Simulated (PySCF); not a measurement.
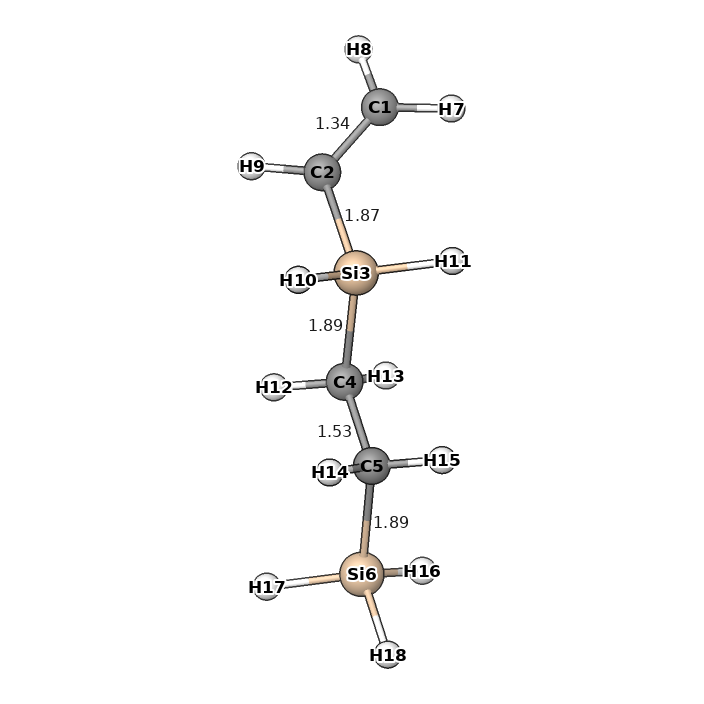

The numbers beside the sticks are distances in Å. Sticks don't show bond order. Computed geometry: PBE0-D3(BJ)/def2-SVP optimisation. No frequency run is at hand to confirm it as a minimum.

Which of the marked bonds are single, double, triple or aromatic?

Answer. C1–C2 double; C2–Si3 single; Si3–C4 single; C4–C5 single; C5–Si6 single.

Give the structure as SMILES.

Answer. C=C[SiH2]CC[SiH3]

Cost: the PBE0-D3(BJ)/def2-SVP geometry optimisation behind this (18 atoms in its input) took 48 s on one thread (processor not recorded).
